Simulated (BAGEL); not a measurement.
**ROHF/6-311+G(d,p) (density fitting with qzvpp-jkfit) run of CH4NOSi (SMILES [N]=CO[SiH3])**

Aim: the energy change on altering one bond length of CH4NOSi at ROHF/6-311+G** (density fitting with qzvpp-jkfit), from 2 runs. 

The results are computed with BAGEL 1.2.2.

### 1 The system as given

CH4NOSi has 8 atoms, charge 0, and is taken as a doublet. SMILES: `[N]=CO[SiH3]`. Geometry: relaxed at GFN2-xTB.

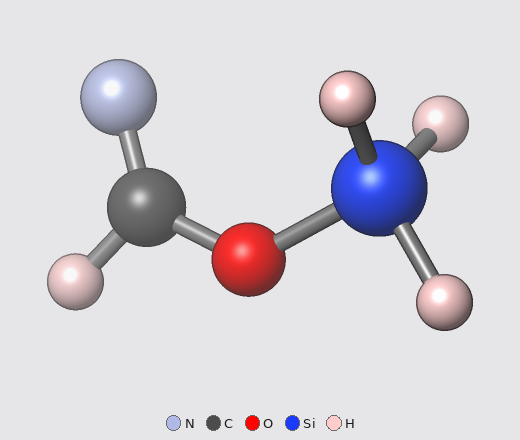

Viewed from a chosen angle; nitrogen light blue, carbon dark grey, oxygen red, silicon blue, hydrogen pink.

### 2 The energy at ROHF/6-311+G(d,p) (density fitting with qzvpp-jkfit)

File input.json:

```json
{ "bagel": [

{
  "title": "molecule",
  "basis": "6-311+gss.json",
  "df_basis": "qzvpp-jkfit",
  "angstrom": true,
  "geometry": [
    { "atom": "N", "xyz": [    1.604470,   -0.291140,    1.358940 ] },
    { "atom": "C", "xyz": [    1.433900,    0.256450,    0.277920 ] },
    { "atom": "O", "xyz": [    0.372520,    0.385790,   -0.504430 ] },
    { "atom": "Si", "xyz": [   -1.157440,   -0.189330,   -0.256180 ] },
    { "atom": "H", "xyz": [    2.312580,    0.758700,   -0.180860 ] },
    { "atom": "H", "xyz": [   -1.738160,    0.331380,   -1.485460 ] },
    { "atom": "H", "xyz": [   -1.122820,   -1.645320,   -0.173600 ] },
    { "atom": "H", "xyz": [   -1.705060,    0.393470,    0.963670 ] }
  ]
},
{
  "title": "rohf",
  "charge": 0,
  "nopen": 1
},
{
  "title": "print",
  "file": "orbitals.molden",
  "orbitals": true
}

]}
```

The basis set 6-311+G** is read from a file made from the Basis Set Exchange's data (not shown).

Launch:

```bash
$ BAGEL_NUM_THREADS=1 BAGEL input.json > input.out
```

The program printed:

```text
* using 1 threads per process

  ===============================================================
  ===============================================================

  *** Geometry ***

  { "atom" : "N", "xyz" : [      3.032009,     -0.550175,      2.568024 ] },
  { "atom" : "C", "xyz" : [      2.709678,      0.484620,      0.525193 ] },
  { "atom" : "O", "xyz" : [      0.703961,      0.729037,     -0.953235 ] },
  { "atom" : "Si", "xyz" : [     -2.187245,     -0.357782,     -0.484110 ] },
  { "atom" : "H", "xyz" : [      4.370143,      1.433735,     -0.341776 ] },
  { "atom" : "H", "xyz" : [     -3.284646,      0.626217,     -2.807113 ] },
  { "atom" : "H", "xyz" : [     -2.121822,     -3.109204,     -0.328056 ] },
  { "atom" : "H", "xyz" : [     -3.222096,      0.743551,      1.821072 ] },

  Number of auxiliary basis functions:      429

  Since a DF basis is specified, we compute 2- and 3-index integrals:
    o Being stored without compression. Storage requirement is 0.049 GB

  Number of basis functions:      120
  Number of electrons      :       39

    * METHOD: MOLECULE                             0.23

  *** Open-shell HF ***

  === Nuclear Repulsion ===
   154.8164379260

      * DIIS with orbital gradients will be used.

  === ROHF iteration (6-311+gss.json) ===
      0       -458.14721301          0.04469863           0.16
      1       -458.37128677          0.02777557           0.16
      2       -458.43400151          0.01659741           0.17
      3       -458.46424062          0.00215680           0.16
      4       -458.46617147          0.00105592           0.15
      5       -458.46693285          0.00055313           0.15
      6       -458.46723698          0.00035908           0.16
      7       -458.46736836          0.00024363           0.16
      8       -458.46746765          0.00011750           0.15
      9       -458.46749970          0.00004876           0.16
     10       -458.46750263          0.00002392           0.15
     11       -458.46750265          0.00000915           0.15
     12       -458.46750238          0.00000355           0.15
     13       -458.46750276          0.00000162           0.15
     14       -458.46750290          0.00000068           0.15
     15       -458.46750299          0.00000047           0.15
     16       -458.46750299          0.00000028           0.16
     17       -458.46750301          0.00000012           0.16
     18       -458.46750302          0.00000006           0.16
     19       -458.46750301          0.00000003           0.16
     20       -458.46750302          0.00000001           0.16
     21       -458.46750302          0.00000001           0.16
    * SCF iteration converged.

    * S^2 (ROHF) is 0.7500

    * Permanent dipole moment:
           (    0.561084,    -0.183776,     0.626282) a.u.

    * METHOD: ROHF                                 3.66

    * METHOD: PRINT                                0.03

  ===============================================================
```

Wall time 4.2 s (1 thread of Arm Neoverse V1, shared host).

### 3 The distorted shape, same level

File input.json:

```json
{ "bagel" : [

{
  "title" : "molecule",
  "basis" : "6-311+gss.json",
  "df_basis" : "qzvpp-jkfit",
  "angstrom" : true,
  "geometry" : [
    { "atom" : "N", "xyz" : [       1.165155,      -0.542251,       1.588317 ] },
    { "atom" : "C", "xyz" : [       0.994585,       0.005339,       0.507297 ] },
    { "atom" : "O", "xyz" : [      -0.066795,       0.134679,      -0.275053 ] },
    { "atom" : "Si", "xyz" : [      -1.596755,      -0.440441,      -0.026803 ] },
    { "atom" : "H", "xyz" : [       2.312580,       0.758700,      -0.180860 ] },
    { "atom" : "H", "xyz" : [      -2.177475,       0.080269,      -1.256083 ] },
    { "atom" : "H", "xyz" : [      -1.562135,      -1.896431,       0.055777 ] },
    { "atom" : "H", "xyz" : [      -2.144375,       0.142359,       1.193047 ] }
  ]
},

{ "title" : "rohf", "nopen" : 1 },

{ "title" : "print", "file" : "orbitals.molden", "orbitals" : true }

]}
```

The basis set 6-311+G** is read from a file made from the Basis Set Exchange's data (not shown).

Launch:

```bash
$ BAGEL_NUM_THREADS=1 BAGEL input.json > input.out
```

The program printed:

```text
* using 1 threads per process

  ===============================================================
  ===============================================================

  *** Geometry ***

  { "atom" : "N", "xyz" : [      2.201824,     -1.024706,      3.001484 ] },
  { "atom" : "C", "xyz" : [      1.879493,      0.010089,      0.958652 ] },
  { "atom" : "O", "xyz" : [     -0.126224,      0.254506,     -0.519775 ] },
  { "atom" : "Si", "xyz" : [     -3.017430,     -0.832313,     -0.050650 ] },
  { "atom" : "H", "xyz" : [      4.370143,      1.433735,     -0.341776 ] },
  { "atom" : "H", "xyz" : [     -4.114831,      0.151686,     -2.373653 ] },
  { "atom" : "H", "xyz" : [     -2.952007,     -3.583735,      0.105403 ] },
  { "atom" : "H", "xyz" : [     -4.052281,      0.269020,      2.254532 ] },

  Number of auxiliary basis functions:      429

  Since a DF basis is specified, we compute 2- and 3-index integrals:
    o Being stored without compression. Storage requirement is 0.049 GB

  Number of basis functions:      120
  Number of electrons      :       39

    * METHOD: MOLECULE                             0.23

  *** Open-shell HF ***

  === Nuclear Repulsion ===
   152.8197708478

      * DIIS with orbital gradients will be used.

  === ROHF iteration (6-311+gss.json) ===
      0       -457.94490027          0.04996415           0.16
      1       -458.17560126          0.03821112           0.16
      2       -458.27014526          0.02844172           0.16
      3       -458.36567351          0.00370030           0.16
      4       -458.36936801          0.00232075           0.16
      5       -458.37255082          0.00151746           0.17
      6       -458.37511390          0.00109599           0.17
      7       -458.37657426          0.00052848           0.16
      8       -458.37724735          0.00021023           0.17
      9       -458.37746438          0.00015226           0.17
     10       -458.37755232          0.00009924           0.17
     11       -458.37750892          0.00005373           0.17
     12       -458.37751696          0.00002528           0.16
     13       -458.37753459          0.00001595           0.16
     14       -458.37754597          0.00000875           0.15
     15       -458.37754465          0.00000343           0.15
     16       -458.37754016          0.00000141           0.16
     17       -458.37754015          0.00000054           0.16
     18       -458.37754100          0.00000021           0.16
     19       -458.37754076          0.00000011           0.16
     20       -458.37754075          0.00000005           0.16
     21       -458.37754073          0.00000002           0.16
     22       -458.37754073          0.00000001           0.16
     23       -458.37754074          0.00000001           0.16
    * SCF iteration converged.

    * S^2 (ROHF) is 0.7500

    * Permanent dipole moment:
           (    0.760070,    -0.105161,     0.586522) a.u.

    * METHOD: ROHF                                 4.08

    * METHOD: PRINT                                0.03

  ===============================================================
```

Wall time 4.5 s (1 thread of Arm Neoverse V1, shared host).

### 4 What came out

At ROHF/6-311+G** (density fitting with qzvpp-jkfit):

```
                                                         quantity          value
                                        first shape: total energy  -458.46750 Eh
                                       first shape: dipole moment         2.19 D
                                                first shape: ⟨S²⟩          0.750
                                    distorted shape: total energy  -458.37754 Eh
                                   distorted shape: dipole moment         2.45 D
                                            distorted shape: ⟨S²⟩          0.750
energy change with the C2–H5 bond stretched from 1.111 to 1.667 Å       2.448 eV
```

With the C2–H5 bond stretched from 1.111 to 1.667 Å the energy rises by 2.45 eV (56 kcal/mol). The first shape isn't relaxed at this level, so the change isn't measured from a minimum.
